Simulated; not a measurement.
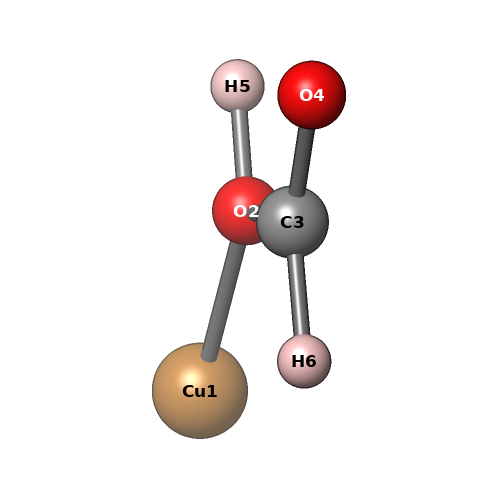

O2 lies behind C3. The molecule seen a little off the C3–O2 bond, C3 in front. Distant atoms are faded towards the background colour. Charge +1, singlet. The geometry was computed by an optimisation with PBE-D4/def2-SVP. No frequency run is at hand to confirm it as a minimum.

What is the torsion angle O4–C3–O2–Cu1? The sign is positive where the front bond must turn clockwise to cover the back bond.

−178°, antiperiplanar (anti).

The run behind this (6 atoms in its input) took 7.5 s (wall time) on 4 threads (processor not recorded). The program was a development build.
